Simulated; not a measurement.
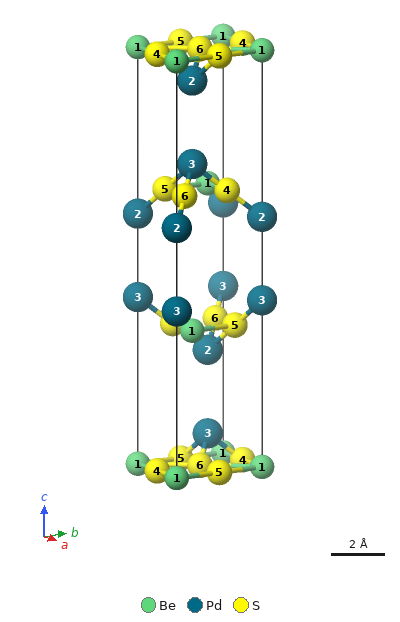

Fig. 1: The starting structure (ball-and-stick view of the cell 3 times as large as that of the calculation, set on its symmetry axes, seen slightly off an axis; atoms are numbered from 1 in the order of the input). An atom can appear more than once, as a periodic image.

**Geometry relaxation, with input and output: BePd2S3 (part 1 of 2)**

The run: geometry relaxation of BePd2S3 (6 atoms in the cell). Method and program: DFT PBE, scalar-relativistic, plane waves, PAW, no spin polarisation.

The structure was made by a generator, so it may or may not be a known phase. Figures and captions count atoms from 1; the log counts them from 0 in places.

Input:
```yaml
crystal:
  lattice:
    - [2.44251236, 1.41018517, 5.37817027]
    - [-2.44251236, 1.41018517, 5.37817027]
    - [0.0, -2.82037033, 5.37817027]
  atoms:
    - { symbol: Be, position: [0.0, 0.0, 0.0] }
    - { symbol: Pd, position: [0.60020852, 0.60020852, 0.60020852] }
    - { symbol: Pd, position: [0.39979148, 0.39979148, 0.39979148] }
    - { symbol: S, position: [0.5, 0.5, 0.0] }
    - { symbol: S, position: [0.0, 0.5, 0.5] }
    - { symbol: S, position: [0.5, 0.0, 0.5] }
basis:
  ecutwfc: 420
kpoints:
  mp_grid: { grid: [6, 6, 6] }
hamiltonian:
  xc: pbe
scf:
  occupations: { method: gaussian, width: 0.1 }
  lower_state_search: "off"
output:
  forces: true
  stress: true
  eigenvalues: true
relax:
  adjacent_minimum: "off"
  f_tol: 0.04
  max_steps: 70
  cell: { stress_tol: 0.4 }
```

Launched with:
```bash
dft run input.yaml --threads 1 --pin off --max-ram 2560MiB --backend cpu --events-out ev --progress --plain --runs-dir out
```

Log:
```
Engine: dft, x86_64-unknown-linux-gnu
Pseudopotentials: kind: paw
Pseudopotential: Be, paw, valence charge 2, recommended cutoff 420 eV (normal), Be.paw
Pseudopotential: Pd, paw, valence charge 18, recommended cutoff 420 eV (normal), Pd.paw
Pseudopotential: S, paw, valence charge 6, recommended cutoff 420 eV (normal), S.paw
Functional definition: PBE
  parameter kappa = 0.804
  parameter beta = 0.06672455060314922
  exchange = pbe_x(kappa = kappa, mu = beta*pi^2/3)
  correlation = pbe_c(beta = beta)
Crystal: 6 atoms, lattice volume = 111.147 Å³
Basis set: ecut = 420 eV, 2171 PW (Γ), exchange–correlation on 90×90×90 points (8 copies of the dense FFT grid, shifted against one another)
Bands: 34, of which v1, the nominal top of the filled ones, is band 28 counted from 1 (27 counted from 0)
Symmetry: 12 space group operations
Space group: R-3m (ITA 166), of the structure as read, at distance tolerance 4.8e-5 Å
k-points: 32 of 216
Non-local potential: Be, projectors of the file, l = 0: 2, l = 1: 2, l = 2: 1
Non-local potential: Pd, projectors of the file, l = 0: 2, l = 1: 2, l = 2: 2, l = 3: 1
Non-local potential: S, projectors of the file, l = 0: 2, l = 1: 2, l = 2: 2
PAW form: soft (Blöchl's): semilocal exchange-correlation on the pseudo side does not see the compensation charge
PAW one-centre angular grid: Be, 110 points (default); XC on 64 Gauss nodes
PAW one-centre angular grid: Pd, 590 points (default); XC on 64 Gauss nodes
PAW one-centre angular grid: S, 110 points (default); XC on 64 Gauss nodes
Initial density: superposition of atomic densities (neutral atoms: chi_scale 0, normalization atom), corrected by the library's trained network
Initial wavefunctions: pseudopotential atomic-orbital guess
Functional: x = pbe(κ = 0.804, μ = 0.2195149727645171), c = pbe(β = 0.06672455060314922)
SCF iter   1: F=—  HF=-16717.321263 eV  |F-HF|=—  |Δ(HF+E_count)|=         —  Δρ=2.74e-2  dr2=1.17e0  ethr=1.77e-3  ⟨swp⟩=7.8  Hψ=5638  notcnv=0
preconditioner: auto → LDOS  [metal: Δε(μ)=0.007 eV  Ē_g=10.221 eV  σ=0.100 eV  W_gap=0.04  n_scr=22 (ndim 8)  ℏωp=22.3 eV  f_vac=0.197  D(μ)=4.33/eV (n_scr^D=34)  β→1.0]
SCF iter   2: F=—  HF=-16717.306137 eV  |F-HF|=—  |Δ(HF+E_count)|=   1.51e-2  Δρ=2.74e-2  dr2=1.29e0  ethr=1.77e-3  ⟨swp⟩=3.2  Hψ=2478  notcnv=0  defer=36
SCF iter   3: F=—  HF=-16716.999851 eV  |F-HF|=—  |Δ(HF+E_count)|=   3.06e-1  Δρ=4.09e-3  dr2=1.89e-2  ethr=1.77e-3  ⟨swp⟩=2.7  Hψ=1918  notcnv=0  defer=36
SCF iter   4: F=—  HF=-16716.998373 eV  |F-HF|=—  |Δ(HF+E_count)|=   1.48e-3  Δρ=9.81e-4  dr2=1.35e-3  ethr=3.38e-5  ⟨swp⟩=2.0  Hψ=1810  notcnv=0  defer=35
SCF iter   5: F=—  HF=-16716.998598 eV  |F-HF|=—  |Δ(HF+E_count)|=   2.25e-4  Δρ=2.31e-4  dr2=7.85e-5  ethr=2.41e-6  ⟨swp⟩=2.0  Hψ=1664  notcnv=0  defer=35
SCF iter   6: F=—  HF=-16716.998556 eV  |F-HF|=—  |Δ(HF+E_count)|=   4.16e-5  Δρ=8.04e-5  dr2=5.60e-6  ethr=1.40e-7  ⟨swp⟩=2.0  Hψ=1667  notcnv=0  defer=35
SCF iter   7: F=—  HF=-16716.998558 eV  |F-HF|=—  |Δ(HF+E_count)|=   1.42e-6  Δρ=1.69e-5  dr2=5.57e-7  ethr=1.00e-8  ⟨swp⟩=2.0  Hψ=1628  notcnv=0  defer=35
SCF iter   8: F=-16716.998558 eV  HF=-16716.998558 eV  |F-HF|=1.75e-8  |Δ(HF+E_count)|=   3.42e-7  Δρ=5.35e-6  dr2=4.97e-8  ethr=1.79e-10  ⟨swp⟩=10.8  Hψ=5259  notcnv=0
SCF 1 converged in 8 iterations: F = -16716.998558 eV  dr2 = 4.97e-8
  greatest PAW one-centre occupation: 1.001 electrons in one spin orbital (limit 2), on the Pd atom at site 2 (counted from 0), in its partial waves of l = 0
relax step   1: F+E_penalty+E_count = -16716.99855812 eV  Δ(F+E_penalty+E_count) = +0.000e0 eV  max|allowed force component| = 3.516e1 eV/Å  Δτ_max = 0.0000 Å  P = +113.203 GPa  Ω = 111.147 Å³  (8 SCF iters, dr2 threshold 1.00e-7 eV, accepted)
Crystal: 6 atoms, lattice volume = 118.065 Å³
Basis set: ecut = 420 eV, 2323 PW (Γ), exchange–correlation on 90×90×90 points (8 copies of the dense FFT grid, shifted against one another)
Initial density: handed on by an earlier stage of this run
Initial wavefunctions: those handed on with the density
SCF iter   1: F=—  HF=-16731.143091 eV  |F-HF|=—  |Δ(HF+E_count)|=         —  Δρ=4.55e-2  dr2=2.07e0  ethr=3.10e-3  ⟨swp⟩=7.2  Hψ=4709  notcnv=0
preconditioner: auto → LDOS  [metal: Δε(μ)=0.046 eV  Ē_g=9.295 eV  σ=0.100 eV  W_gap=0.25  n_scr=28 (ndim 8)  ℏωp=21.6 eV  f_vac=0.197  D(μ)=3.27/eV (n_scr^D=20)  β→1.0]
SCF iter   2: F=—  HF=-16730.810254 eV  |F-HF|=—  |Δ(HF+E_count)|=   3.33e-1  Δρ=2.21e-2  dr2=5.26e-1  ethr=3.10e-3  ⟨swp⟩=3.2  Hψ=2386  notcnv=0  defer=44
SCF iter   3: F=—  HF=-16730.711820 eV  |F-HF|=—  |Δ(HF+E_count)|=   9.84e-2  Δρ=1.01e-2  dr2=1.35e-1  ethr=9.39e-4  ⟨swp⟩=2.6  Hψ=2133  notcnv=0  defer=44
SCF iter   4: F=—  HF=-16730.682124 eV  |F-HF|=—  |Δ(HF+E_count)|=   2.97e-2  Δρ=2.91e-3  dr2=9.47e-3  ethr=2.41e-4  ⟨swp⟩=2.0  Hψ=1744  notcnv=0  defer=47
SCF iter   5: F=—  HF=-16730.680193 eV  |F-HF|=—  |Δ(HF+E_count)|=   1.93e-3  Δρ=5.41e-4  dr2=3.90e-4  ethr=1.69e-5  ⟨swp⟩=2.4  Hψ=1797  notcnv=0  defer=47
SCF iter   6: F=—  HF=-16730.680122 eV  |F-HF|=—  |Δ(HF+E_count)|=   7.01e-5  Δρ=8.83e-5  dr2=1.09e-5  ethr=6.96e-7  ⟨swp⟩=2.3  Hψ=1724  notcnv=0  defer=47
SCF iter   7: F=—  HF=-16730.680126 eV  |F-HF|=—  |Δ(HF+E_count)|=   3.44e-6  Δρ=2.07e-5  dr2=8.18e-7  ethr=1.95e-8  ⟨swp⟩=2.0  Hψ=1663  notcnv=0  defer=47
SCF iter   8: F=-16730.680126 eV  HF=-16730.680126 eV  |F-HF|=2.48e-9  |Δ(HF+E_count)|=   1.88e-7  Δρ=4.28e-6  dr2=4.35e-8  ethr=1.07e-9  ⟨swp⟩=11.2  Hψ=4898  notcnv=0
SCF 2 converged in 8 iterations: F = -16730.680126 eV  dr2 = 4.35e-8
  greatest PAW one-centre occupation: 1.000 electrons in one spin orbital (limit 2), on the Pd atom at site 2 (counted from 0), in its partial waves of l = 0
relax step   2: F+E_penalty+E_count = -16730.68012613 eV  Δ(F+E_penalty+E_count) = -1.368e1 eV  max|allowed force component| = 1.744e1 eV/Å  Δτ_max = 0.1952 Å  P = +56.428 GPa  Ω = 118.065 Å³  energy of the carried Pulay correction = -3.278e-3 eV  (8 SCF iters, dr2 threshold 6.00e-7 eV, accepted)
Crystal: 6 atoms, lattice volume = 127.202 Å³
Basis set: ecut = 420 eV, 2533 PW (Γ), exchange–correlation on 90×90×90 points (8 copies of the dense FFT grid, shifted against one another)
SCF iter   1: F=—  HF=-16737.301472 eV  |F-HF|=—  |Δ(HF+E_count)|=         —  Δρ=3.87e-2  dr2=2.59e0  ethr=3.10e-3  ⟨swp⟩=7.0  Hψ=4563  notcnv=0
preconditioner: auto → LDOS  [metal: Δε(μ)=0.014 eV  Ē_g=8.124 eV  σ=0.100 eV  W_gap=0.08  n_scr=28 (ndim 8)  ℏωp=20.8 eV  f_vac=0.203  D(μ)=4.35/eV (n_scr^D=34)  β→1.0]
SCF iter   2: F=—  HF=-16736.975223 eV  |F-HF|=—  |Δ(HF+E_count)|=   3.26e-1  Δρ=2.16e-2  dr2=5.09e-1  ethr=3.10e-3  ⟨swp⟩=2.2  Hψ=2098  notcnv=0  defer=31
SCF iter   3: F=—  HF=-16736.882795 eV  |F-HF|=—  |Δ(HF+E_count)|=   9.24e-2  Δρ=1.10e-2  dr2=1.74e-1  ethr=9.10e-4  ⟨swp⟩=2.1  Hψ=2071  notcnv=0  defer=31
SCF iter   4: F=—  HF=-16736.852125 eV  |F-HF|=—  |Δ(HF+E_count)|=   3.07e-2  Δρ=4.21e-3  dr2=2.76e-2  ethr=3.12e-4  ⟨swp⟩=2.1  Hψ=1787  notcnv=0  defer=30
SCF iter   5: F=—  HF=-16736.847369 eV  |F-HF|=—  |Δ(HF+E_count)|=   4.76e-3  Δρ=6.88e-4  dr2=7.25e-4  ethr=4.92e-5  ⟨swp⟩=2.5  Hψ=1771  notcnv=0  defer=30
SCF iter   6: F=—  HF=-16736.847321 eV  |F-HF|=—  |Δ(HF+E_count)|=   4.76e-5  Δρ=1.43e-4  dr2=2.88e-5  ethr=1.29e-6  ⟨swp⟩=2.2  Hψ=1534  notcnv=0  defer=30
SCF iter   7: F=—  HF=-16736.847305 eV  |F-HF|=—  |Δ(HF+E_count)|=   1.64e-5  Δρ=1.82e-5  dr2=4.41e-7  ethr=1.07e-9  ⟨swp⟩=9.7  Hψ=6292  notcnv=0
SCF iter   8: F=-16736.847305 eV  HF=-16736.847305 eV  |F-HF|=1.97e-8  |Δ(HF+E_count)|=   2.73e-7  Δρ=5.50e-6  dr2=3.82e-8  ethr=7.88e-10  ⟨swp⟩=3.6  Hψ=4023  notcnv=0
SCF 3 converged in 8 iterations: F = -16736.847305 eV  dr2 = 3.82e-8
relax step   3: F+E_penalty+E_count = -16736.84730488 eV  Δ(F+E_penalty+E_count) = -6.167e0 eV  max|allowed force component| = 6.790e0 eV/Å  Δτ_max = 0.1601 Å  P = +23.541 GPa  Ω = 127.202 Å³  energy of the carried Pulay correction = -7.318e-3 eV  (8 SCF iters, dr2 threshold 6.00e-7 eV, accepted)
Crystal: 6 atoms, lattice volume = 135.677 Å³
Basis set: ecut = 420 eV, 2655 PW (Γ), exchange–correlation on 90×90×90 points (8 copies of the dense FFT grid, shifted against one another)
iter 1 solved again at ethr=2.24e-3 eV; its pass at ethr=3.10e-3 eV (dr2=1.26e0 eV) is discarded
SCF iter   1: F=—  HF=-16738.891440 eV  |F-HF|=—  |Δ(HF+E_count)|=         —  Δρ=2.36e-2  dr2=1.26e0  ethr=2.24e-3  ⟨swp⟩=1.0  Hψ=5627  notcnv=0
preconditioner: auto → LDOS  [metal: Δε(μ)=0.014 eV  Ē_g=7.359 eV  σ=0.100 eV  W_gap=0.08  n_scr=28 (ndim 8)  ℏωp=20.2 eV  f_vac=0.209  D(μ)=4.39/eV (n_scr^D=28)  β→1.0]
SCF iter   2: F=—  HF=-16738.724495 eV  |F-HF|=—  |Δ(HF+E_count)|=   1.67e-1  Δρ=1.15e-2  dr2=1.65e-1  ethr=2.24e-3  ⟨swp⟩=2.1  Hψ=1709  notcnv=0
SCF iter   3: F=—  HF=-16738.708917 eV  |F-HF|=—  |Δ(HF+E_count)|=   1.56e-2  Δρ=8.39e-3  dr2=1.08e-1  ethr=2.94e-4  ⟨swp⟩=2.0  Hψ=2342  notcnv=0  defer=26
SCF iter   4: F=—  HF=-16738.690955 eV  |F-HF|=—  |Δ(HF+E_count)|=   1.80e-2  Δρ=3.06e-3  dr2=1.44e-2  ethr=1.92e-4  ⟨swp⟩=2.1  Hψ=1446  notcnv=0  defer=26
SCF iter   5: F=—  HF=-16738.688508 eV  |F-HF|=—  |Δ(HF+E_count)|=   2.45e-3  Δρ=4.83e-4  dr2=3.52e-4  ethr=2.58e-5  ⟨swp⟩=2.5  Hψ=1694  notcnv=0  defer=26
SCF iter   6: F=—  HF=-16738.688547 eV  |F-HF|=—  |Δ(HF+E_count)|=   3.86e-5  Δρ=9.20e-5  dr2=1.15e-5  ethr=6.29e-7  ⟨swp⟩=2.3  Hψ=1577  notcnv=0  defer=26
SCF iter   7: F=-16738.688554 eV  HF=-16738.688553 eV  |F-HF|=1.05e-7  |Δ(HF+E_count)|=   6.68e-6  Δρ=9.98e-6  dr2=1.76e-7  ethr=1.07e-9  ⟨swp⟩=8.0  Hψ=5697  notcnv=0
SCF 4 converged in 7 iterations: F = -16738.688554 eV  dr2 = 1.76e-7
  greatest PAW one-centre occupation: 0.999 electrons in one spin orbital (limit 2), on the Pd atom at site 2 (counted from 0), in its partial waves of l = 0
relax step   4: F+E_penalty+E_count = -16738.68855353 eV  Δ(F+E_penalty+E_count) = -1.841e0 eV  max|allowed force component| = 2.409e0 eV/Å  Δτ_max = 0.0949 Å  P = +9.890 GPa  Ω = 135.677 Å³  energy of the carried Pulay correction = -1.080e-2 eV  (7 SCF iters, dr2 threshold 6.00e-7 eV, accepted)
Crystal: 6 atoms, lattice volume = 148.278 Å³
Basis set: ecut = 420 eV, 2883 PW (Γ), exchange–correlation on 90×90×90 points (8 copies of the dense FFT grid, shifted against one another)
iter 1 solved again at ethr=8.67e-4 eV; its pass at ethr=3.10e-3 eV (dr2=4.86e-1 eV) is discarded
SCF iter   1: F=—  HF=-16739.288028 eV  |F-HF|=—  |Δ(HF+E_count)|=         —  Δρ=1.18e-2  dr2=4.91e-1  ethr=8.67e-4  ⟨swp⟩=1.0  Hψ=5256  notcnv=0
preconditioner: auto → LDOS  [metal: Δε(μ)=0.013 eV  Ē_g=6.777 eV  σ=0.100 eV  W_gap=0.07  n_scr=28 (ndim 8)  ℏωp=19.3 eV  f_vac=0.225  D(μ)=4.55/eV (n_scr^D=28)  β→1.0]
SCF iter   2: F=—  HF=-16739.212236 eV  |F-HF|=—  |Δ(HF+E_count)|=   7.58e-2  Δρ=4.20e-3  dr2=2.28e-2  ethr=8.67e-4  ⟨swp⟩=2.2  Hψ=1621  notcnv=0  defer=1
SCF iter   3: F=—  HF=-16739.216033 eV  |F-HF|=—  |Δ(HF+E_count)|=   3.80e-3  Δρ=3.67e-3  dr2=2.08e-2  ethr=4.07e-5  ⟨swp⟩=2.0  Hψ=2202  notcnv=0  defer=12
SCF iter   4: F=—  HF=-16739.212183 eV  |F-HF|=—  |Δ(HF+E_count)|=   3.85e-3  Δρ=4.42e-4  dr2=4.01e-4  ethr=3.72e-5  ⟨swp⟩=2.2  Hψ=1650  notcnv=0  defer=12
SCF iter   5: F=—  HF=-16739.212339 eV  |F-HF|=—  |Δ(HF+E_count)|=   1.57e-4  Δρ=1.99e-4  dr2=7.93e-5  ethr=7.16e-7  ⟨swp⟩=2.0  Hψ=1648  notcnv=0  defer=12
SCF iter   6: F=—  HF=-16739.212324 eV  |F-HF|=—  |Δ(HF+E_count)|=   1.50e-5  Δρ=3.70e-5  dr2=4.33e-6  ethr=1.42e-7  ⟨swp⟩=2.2  Hψ=1749  notcnv=0  defer=12
SCF iter   7: F=-16739.212324 eV  HF=-16739.212324 eV  |F-HF|=7.29e-8  |Δ(HF+E_count)|=   1.83e-7  Δρ=1.01e-5  dr2=2.99e-7  ethr=1.07e-9  ⟨swp⟩=8.9  Hψ=4891  notcnv=0
SCF 5 converged in 7 iterations: F = -16739.212324 eV  dr2 = 2.99e-7
relax step   5: F+E_penalty+E_count = -16739.21232434 eV  Δ(F+E_penalty+E_count) = -5.238e-1 eV  max|allowed force component| = 8.101e-1 eV/Å  Δτ_max = 0.0229 Å  P = +1.929 GPa  Ω = 148.278 Å³  energy of the carried Pulay correction = -1.556e-2 eV  (7 SCF iters, dr2 threshold 6.00e-7 eV, accepted)
Crystal: 6 atoms, lattice volume = 152.325 Å³
Basis set: ecut = 420 eV, 2967 PW (Γ), exchange–correlation on 90×90×90 points (8 copies of the dense FFT grid, shifted against one another)
iter 1 solved again at ethr=7.96e-5 eV; its pass at ethr=3.10e-3 eV (dr2=4.46e-2 eV) is discarded
SCF iter   1: F=—  HF=-16739.284041 eV  |F-HF|=—  |Δ(HF+E_count)|=         —  Δρ=5.44e-3  dr2=4.52e-2  ethr=7.96e-5  ⟨swp⟩=1.0  Hψ=6072  notcnv=0
preconditioner: auto → LDOS  [metal: Δε(μ)=0.008 eV  Ē_g=6.514 eV  σ=0.100 eV  W_gap=0.05  n_scr=28 (ndim 8)  ℏωp=19.0 eV  f_vac=0.226  D(μ)=4.83/eV (n_scr^D=34)  β→1.0]
SCF iter   2: F=—  HF=-16739.276657 eV  |F-HF|=—  |Δ(HF+E_count)|=   7.38e-3  Δρ=1.93e-3  dr2=3.37e-3  ethr=7.96e-5  ⟨swp⟩=2.9  Hψ=2095  notcnv=0
SCF iter   3: F=—  HF=-16739.276618 eV  |F-HF|=—  |Δ(HF+E_count)|=   3.92e-5  Δρ=9.60e-4  dr2=1.70e-3  ethr=6.01e-6  ⟨swp⟩=2.0  Hψ=1940  notcnv=0
SCF iter   4: F=—  HF=-16739.276414 eV  |F-HF|=—  |Δ(HF+E_count)|=   2.03e-4  Δρ=3.44e-4  dr2=1.86e-4  ethr=3.03e-6  ⟨swp⟩=2.0  Hψ=1375  notcnv=0
SCF iter   5: F=—  HF=-16739.276467 eV  |F-HF|=—  |Δ(HF+E_count)|=   5.23e-5  Δρ=8.46e-5  dr2=1.75e-5  ethr=3.32e-7  ⟨swp⟩=2.3  Hψ=1603  notcnv=0
SCF iter   6: F=—  HF=-16739.276465 eV  |F-HF|=—  |Δ(HF+E_count)|=   1.71e-6  Δρ=2.49e-5  dr2=1.82e-6  ethr=3.13e-8  ⟨swp⟩=2.1  Hψ=1577  notcnv=0
SCF iter   7: F=-16739.276465 eV  HF=-16739.276465 eV  |F-HF|=9.86e-9  |Δ(HF+E_count)|=   8.51e-8  Δρ=4.58e-6  dr2=4.21e-8  ethr=1.07e-9  ⟨swp⟩=5.5  Hψ=4284  notcnv=0
SCF 6 converged in 7 iterations: F = -16739.276465 eV  dr2 = 4.21e-8
relax step   6: F+E_penalty+E_count = -16739.27646486 eV  Δ(F+E_penalty+E_count) = -6.414e-2 eV  max|allowed force component| = 5.158e-2 eV/Å  Δτ_max = 0.0303 Å  P = -0.022 GPa  Ω = 152.325 Å³  energy of the carried Pulay correction = -1.700e-2 eV  (7 SCF iters, dr2 threshold 6.00e-7 eV, accepted)
Crystal: 6 atoms, lattice volume = 152.559 Å³
Basis set: ecut = 420 eV, 3015 PW (Γ), exchange–correlation on 90×90×90 points (8 copies of the dense FFT grid, shifted against one another)
iter 1 solved again at ethr=4.59e-6 eV; its pass at ethr=3.10e-3 eV (dr2=2.57e-3 eV) is discarded
SCF iter   1: F=—  HF=-16739.278596 eV  |F-HF|=—  |Δ(HF+E_count)|=         —  Δρ=8.30e-4  dr2=2.41e-3  ethr=4.59e-6  ⟨swp⟩=2.6  Hψ=5936  notcnv=0
preconditioner: auto → LDOS  [metal: Δε(μ)=0.006 eV  Ē_g=6.478 eV  σ=0.100 eV  W_gap=0.03  n_scr=28 (ndim 8)  ℏωp=19.0 eV  f_vac=0.228  D(μ)=4.73/eV (n_scr^D=34)  β→1.0]
SCF iter   2: F=—  HF=-16739.278291 eV  |F-HF|=—  |Δ(HF+E_count)|=   3.05e-4  Δρ=2.62e-4  dr2=1.67e-4  ethr=4.30e-6  ⟨swp⟩=1.9  Hψ=1431  notcnv=0
SCF iter   3: F=—  HF=-16739.278382 eV  |F-HF|=—  |Δ(HF+E_count)|=   9.10e-5  Δρ=1.79e-4  dr2=1.03e-4  ethr=2.98e-7  ⟨swp⟩=2.2  Hψ=1792  notcnv=0
SCF iter   4: F=—  HF=-16739.278361 eV  |F-HF|=—  |Δ(HF+E_count)|=   2.06e-5  Δρ=5.60e-5  dr2=5.58e-6  ethr=1.85e-7  ⟨swp⟩=2.1  Hψ=1650  notcnv=0
SCF iter   5: F=-16739.278360 eV  HF=-16739.278360 eV  |F-HF|=9.10e-8  |Δ(HF+E_count)|=   1.31e-6  Δρ=9.98e-6  dr2=8.51e-8  ethr=8.68e-10  ⟨swp⟩=4.0  Hψ=5029  notcnv=0
SCF 7 converged in 5 iterations: F = -16739.278360 eV  dr2 = 8.51e-8
relax step   7: F+E_penalty+E_count = -16739.27836022 eV  Δ(F+E_penalty+E_count) = -1.895e-3 eV  max|allowed force component| = 3.313e-3 eV/Å  Δτ_max = 0.0002 Å  P = +0.079 GPa  Ω = 152.559 Å³  energy of the carried Pulay correction = -1.708e-2 eV  (5 SCF iters, dr2 threshold 4.86e-7 eV, accepted)
Basis set: ecut = 420 eV, 3015 PW (Γ), exchange–correlation on 96×96×96 points (8 copies of the dense FFT grid, shifted against one another)
Initial wavefunctions: pseudopotential atomic-orbital guess (no wavefunctions were taken with the density)
iter 1 solved again at ethr=5.45e-6 eV; its pass at ethr=3.10e-3 eV (dr2=3.05e-3 eV) is discarded
SCF iter   1: F=—  HF=-16739.326661 eV  |F-HF|=—  |Δ(HF+E_count)|=         —  Δρ=1.13e-3  dr2=4.64e-4  ethr=5.45e-6  ⟨swp⟩=3.1  Hψ=7498  notcnv=0
preconditioner: auto → LDOS  [metal: Δε(μ)=0.005 eV  Ē_g=6.480 eV  σ=0.100 eV  W_gap=0.03  n_scr=28 (ndim 8)  ℏωp=19.0 eV  f_vac=0.230  D(μ)=4.74/eV (n_scr^D=34)  β→1.0]
SCF iter   2: F=—  HF=-16739.333866 eV  |F-HF|=—  |Δ(HF+E_count)|=   7.21e-3  Δρ=7.67e-4  dr2=7.69e-4  ethr=8.29e-7  ⟨swp⟩=2.0  Hψ=1991  notcnv=0
SCF iter   3: F=—  HF=-16739.333646 eV  |F-HF|=—  |Δ(HF+E_count)|=   2.20e-4  Δρ=9.50e-5  dr2=1.32e-5  ethr=8.29e-7  ⟨swp⟩=2.0  Hψ=1946  notcnv=0
SCF iter   4: F=—  HF=-16739.333690 eV  |F-HF|=—  |Δ(HF+E_count)|=   4.44e-5  Δρ=4.82e-5  dr2=4.11e-6  ethr=2.37e-8  ⟨swp⟩=2.0  Hψ=1896  notcnv=0
SCF iter   5: F=—  HF=-16739.333623 eV  |F-HF|=—  |Δ(HF+E_count)|=   6.71e-5  Δρ=1.90e-5  dr2=8.33e-7  ethr=7.34e-9  ⟨swp⟩=2.2  Hψ=1642  notcnv=0
SCF iter   6: F=—  HF=-16739.333623 eV  |F-HF|=—  |Δ(HF+E_count)|=   2.17e-8  Δρ=5.13e-6  dr2=6.14e-8  ethr=1.49e-9  ⟨swp⟩=2.2  Hψ=1565  notcnv=0
SCF iter   7: F=-16739.333623 eV  HF=-16739.333623 eV  |F-HF|=5.17e-10  |Δ(HF+E_count)|=   1.39e-9  Δρ=5.70e-7  dr2=8.85e-10  ethr=6.86e-12  ⟨swp⟩=3.9  Hψ=4828  notcnv=0
SCF 8 converged in 7 iterations: F = -16739.333623 eV  dr2 = 8.85e-10
```

The PBE cell relaxation behind this (6 atoms in its input) took 47 s (wall time) on one thread of AMD EPYC 9R14 (Zen 4), with a peak memory of 0.56 GiB. The host was shared with other jobs. The program was a development build.
